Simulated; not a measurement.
# Single-point calculation, with input and output: WCl$_{4}$

- system: WCl$_{4}$ (Pm-3m, 5 atoms in the cell)
- method: DFT PBE, scalar-relativistic, plane waves, PAW, no spin polarisation

The structure was made by a generator, so it may or may not be a known phase.

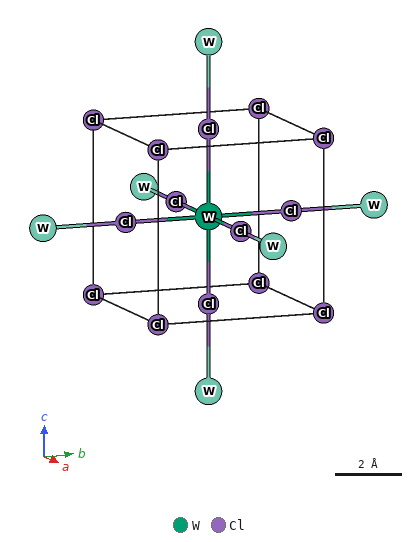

Fig. 1: The structure as given in the input (ball-and-stick view of the cell of the calculation, seen at an oblique angle; neighbours outside the cell are drawn fainter).

### Results in brief

```json
{"quantity": "outcome", "value": "converged"}
{"quantity": "space group (tolerance 0.01 Å)", "value": "Pm-3m (221)"}
{"quantity": "electrons treated", "value": "42"}
{"quantity": "free energy", "value": "−14700.8667 eV"}
{"quantity": "Fermi energy", "value": "1.992 eV"}
{"quantity": "gap on the k-point mesh", "value": "none (metallic)"}
{"quantity": "pressure", "value": "−11.16 GPa"}
{"quantity": "largest force (length of the vector)", "value": "under 0.001 eV/Å"}
{"quantity": "hardware", "value": "1 thread of Intel Xeon (Granite Rapids), 32 GiB of memory available, shared host"}
{"quantity": "wall time", "value": "2.3 s"}
{"quantity": "peak memory", "value": "0.41 GiB"}
```

### Remarks

Spin–orbit coupling is left out, which matters for W. The cell is under a tension of 11.2 GPa at this level, so it is not at its equilibrium volume.

### Input file
```yaml
crystal:
  lattice:
    - [5.39319345, 0.0, 0.0]
    - [0.0, 5.39319345, 0.0]
    - [0.0, 0.0, 5.39319345]
  atoms:
    - { symbol: W, position: [0.5, 0.5, 0.5] }
    - { symbol: Cl, position: [0.0, 0.5, 0.5] }
    - { symbol: Cl, position: [0.5, 0.0, 0.5] }
    - { symbol: Cl, position: [0.5, 0.5, 0.0] }
    - { symbol: Cl, position: [0.0, 0.0, 0.0] }
basis:
  ecutwfc: 420
kpoints:
  mp_grid: { grid: [4, 4, 4] }
hamiltonian:
  xc: pbe
scf:
  occupations: { method: gaussian, width: 0.1 }
  lower_state_search: "off"
output:
  forces: true
  stress: true
  eigenvalues: true
```

Run as:
```bash
dft run input.yaml --threads 1 --pin off --max-ram 2560MiB --backend cpu --events-out ev --progress --plain --runs-dir out
```

### Output
```
Engine: dft, x86_64-unknown-linux-gnu
Pseudopotentials: kind: paw
Pseudopotential: W, paw, valence charge 14, recommended cutoff 420 eV (normal), W.paw
Pseudopotential: Cl, paw, valence charge 7, recommended cutoff 420 eV (normal), Cl.paw
Functional definition: PBE
  parameter kappa = 0.804
  parameter beta = 0.06672455060314922
  exchange = pbe_x(kappa = kappa, mu = beta*pi^2/3)
  correlation = pbe_c(beta = beta)
Crystal: 5 atoms, lattice volume = 156.869 Å³
Basis set: ecut = 420 eV, 3071 PW (Γ), exchange–correlation on 80×80×80 points (8 copies of the dense FFT grid, shifted against one another)
Bands: 26, of which v1, the nominal top of the filled ones, is band 21 counted from 1 (20 counted from 0)
Symmetry: 48 space group operations
Space group: Pm-3m (ITA 221), of the structure as read, at distance tolerance 5.4e-5 Å
k-points: 10 of 64
Non-local potential: W, projectors of the file, l = 0: 3, l = 1: 2, l = 2: 2, l = 3: 1
Non-local potential: Cl, projectors of the file, l = 0: 2, l = 1: 2, l = 2: 2
PAW form: soft (Blöchl's): semilocal exchange-correlation on the pseudo side does not see the compensation charge
PAW one-centre angular grid: W, 590 points (default); XC on 64 Gauss nodes
PAW one-centre angular grid: Cl, 110 points (default); XC on 64 Gauss nodes
Initial density: superposition of atomic densities (neutral atoms: chi_scale 0, normalization atom), corrected by the library's trained network
Initial wavefunctions: pseudopotential atomic-orbital guess
Functional: x = pbe(κ = 0.804, μ = 0.2195149727645171), c = pbe(β = 0.06672455060314922)
SCF iter   1: F=—  HF=-14700.942158 eV  |F-HF|=—  |Δ(HF+E_count)|=         —  Δρ=1.44e-2  dr2=1.26e0  ethr=1.77e-3  ⟨swp⟩=5.9  Hψ=1203  notcnv=0
preconditioner: auto → LDOS  [insulator: Δε(μ)=0.148 eV  Ē_g=6.566 eV  σ=0.100 eV  W_gap=0.56  n_scr=26 (ndim 8)  ℏωp=17.3 eV  f_vac=0.062  D(μ)=5.58/eV (n_scr^D=32)  ε∞_Penn≈7.9  β→1.0]
SCF iter   2: F=—  HF=-14704.175152 eV  |F-HF|=—  |Δ(HF+E_count)|=    3.23e0  Δρ=1.58e-1  dr2=1.51e2  ethr=1.77e-3  ⟨swp⟩=2.5  Hψ=502  notcnv=0  defer=1  recentre
SCF iter   3: F=—  HF=-14700.929899 eV  |F-HF|=—  |Δ(HF+E_count)|=    3.25e0  Δρ=1.42e-2  dr2=1.25e0  ethr=1.77e-3  ⟨swp⟩=2.0  Hψ=394  notcnv=1
SCF iter   4: F=—  HF=-14700.887428 eV  |F-HF|=—  |Δ(HF+E_count)|=   4.25e-2  Δρ=9.68e-3  dr2=5.92e-1  ethr=1.77e-3  ⟨swp⟩=1.0  Hψ=316  notcnv=0
SCF iter   5: F=—  HF=-14700.873114 eV  |F-HF|=—  |Δ(HF+E_count)|=   1.43e-2  Δρ=6.12e-3  dr2=2.40e-1  ethr=1.41e-3  ⟨swp⟩=1.0  Hψ=258  notcnv=0
SCF iter   6: F=—  HF=-14700.869006 eV  |F-HF|=—  |Δ(HF+E_count)|=   4.11e-3  Δρ=5.26e-3  dr2=1.39e-1  ethr=5.72e-4  ⟨swp⟩=1.0  Hψ=258  notcnv=0
SCF iter   7: F=—  HF=-14700.867413 eV  |F-HF|=—  |Δ(HF+E_count)|=   1.59e-3  Δρ=2.93e-3  dr2=4.45e-2  ethr=3.32e-4  ⟨swp⟩=1.0  Hψ=331  notcnv=0
SCF iter   8: F=—  HF=-14700.866906 eV  |F-HF|=—  |Δ(HF+E_count)|=   5.07e-4  Δρ=1.42e-3  dr2=1.16e-2  ethr=1.06e-4  ⟨swp⟩=1.0  Hψ=259  notcnv=0
SCF iter   9: F=—  HF=-14700.866691 eV  |F-HF|=—  |Δ(HF+E_count)|=   2.14e-4  Δρ=8.82e-5  dr2=1.50e-5  ethr=2.75e-5  ⟨swp⟩=1.0  Hψ=259  notcnv=0
SCF iter  10: F=—  HF=-14700.866677 eV  |F-HF|=—  |Δ(HF+E_count)|=   1.46e-5  Δρ=5.17e-5  dr2=1.61e-5  ethr=3.57e-8  ⟨swp⟩=1.2  Hψ=262  notcnv=0
SCF iter  11: F=—  HF=-14700.866676 eV  |F-HF|=—  |Δ(HF+E_count)|=   2.24e-7  Δρ=6.45e-6  dr2=2.34e-7  ethr=3.57e-8  ⟨swp⟩=1.0  Hψ=259  notcnv=0
SCF iter  12: F=-14700.866676 eV  HF=-14700.866676 eV  |F-HF|=3.50e-8  |Δ(HF+E_count)|=   2.11e-9  Δρ=2.55e-6  dr2=3.73e-8  ethr=2.38e-10  ⟨swp⟩=4.5  Hψ=822  notcnv=0
SCF 1 converged in 12 iterations: F = -14700.866676 eV  dr2 = 3.73e-8
  greatest PAW one-centre occupation: 0.999 electrons in one spin orbital (limit 2), on the W atom at site 0 (counted from 0), in its partial waves of l = 0
```

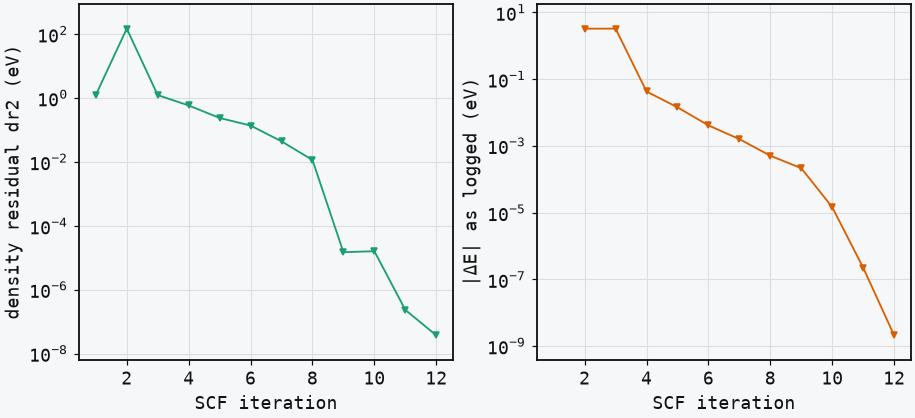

Fig. 2: Convergence of the self-consistent field: density residual dr2 and size of the energy change against the SCF iteration. The residual comes down, with one marked jump up, by a factor of about 100, at step 2.

```
SCF converged after 12 iterations
Free energy (F): -14700.866676 eV
Harris-Foulkes:  -14700.866676 eV  (|F-HF|=3.50e-8)
Internal energy: -14700.811316 eV  (E = F + TS)
E sigma→0 (E₀):  -14700.838996 eV
Entropy (-TS):   -0.055361 eV (-11.072 meV/atom)
Fermi energy:    1.991942 eV
--- Per-component energies (eV) ---
  E_band       = -479.731548
  E_kinetic    = 1071.070100
  E_local      = -2714.067845  (includes V_loc(G=0)·N_el)
  E_nonlocal   = 116.142321
  E_hartree    = 933.806481
  E_xc         = -681.421107
  E_vxc        = -708.084146  (∫ρ·V_xc dr)
  E_paw        = -11199.147793  (= ΣΔE_a)
  E_vpaw       = -112.399787  (= ΣTr[D̂ρ^β])
  E_aug_tail   = 0.000302  (compensation charges beyond the density's cutoff)
  E_ewald      = -2227.193775
  E_smearing   = -0.055361  (= −TS)
  E_closure    = 0.000000  (closes the sum)
  Σ components = -14700.866676   (vs F -14700.866676, Δ=0.00e0)
--- Forces (eV/Å), atoms counted from 1 ---
  atom   1  W      0.00000000    -0.00000000     0.00000000
  atom   2  Cl     0.00000000     0.00000000    -0.00000000
  atom   3  Cl     0.00000000    -0.00000000    -0.00000000
  atom   4  Cl    -0.00000000    -0.00000000     0.00000000
  atom   5  Cl    -0.00000000    -0.00000000     0.00000000
  max |Σ_I F_I| component: 1.07e-28 eV/Å
--- Stress (GPa, compression-positive) ---
      -11.156149      -0.000000       0.000000
        0.000000     -11.156149       0.000000
        0.000000       0.000000     -11.156149
  P = ⅓ Tr σ = -11.1561 GPa (-111.561 kbar)
--- Band table (eV; the first three rows and the last of 10) ---
  k-point 0: bands = ["-73.4290", "-37.5365", "-37.5365", "-37.5365", "-13.1972", "-12.7982", "-12.7982", "-10.0931", "-2.2043", "-2.2043", "-2.2043", "-0.3931", "-0.3931", "-0.3931", "-0.2941", "-0.2941", "-0.2941", "1.3338", "1.3338", "1.3338", "1.9195", "1.9195", "1.9715", "1.9715", "1.9715", "2.8885"]
  k-point 1: bands = ["-73.4290", "-37.5368", "-37.5365", "-37.5365", "-13.1333", "-12.8001", "-12.7972", "-10.0979", "-2.8552", "-2.1483", "-2.1483", "-0.6939", "-0.6939", "-0.6393", "-0.3296", "-0.3231", "-0.3231", "1.3386", "1.7949", "1.7949", "1.8108", "1.9209", "1.9386", "1.9386", "2.3133", "4.3027"]
  k-point 2: bands = ["-73.4290", "-37.5372", "-37.5365", "-37.5365", "-13.0643", "-12.8052", "-12.7961", "-10.1025", "-3.3942", "-2.0770", "-2.0770", "-0.9709", "-0.9709", "-0.7008", "-0.3646", "-0.3038", "-0.3038", "1.3435", "1.6645", "1.8554", "1.8554", "1.9222", "2.2373", "2.2373", "2.3807", "6.4449"]
  k-point 9: bands = ["-73.4289", "-37.5372", "-37.5372", "-37.5372", "-12.7958", "-12.7958", "-12.7958", "-10.0998", "-4.2195", "-2.9445", "-2.9445", "-1.7155", "-1.7155", "-1.7155", "0.1519", "0.1519", "0.1519", "1.8614", "1.8614", "1.8614", "2.7435", "2.7435", "2.7435", "5.1261", "5.1261", "7.6830"]
```
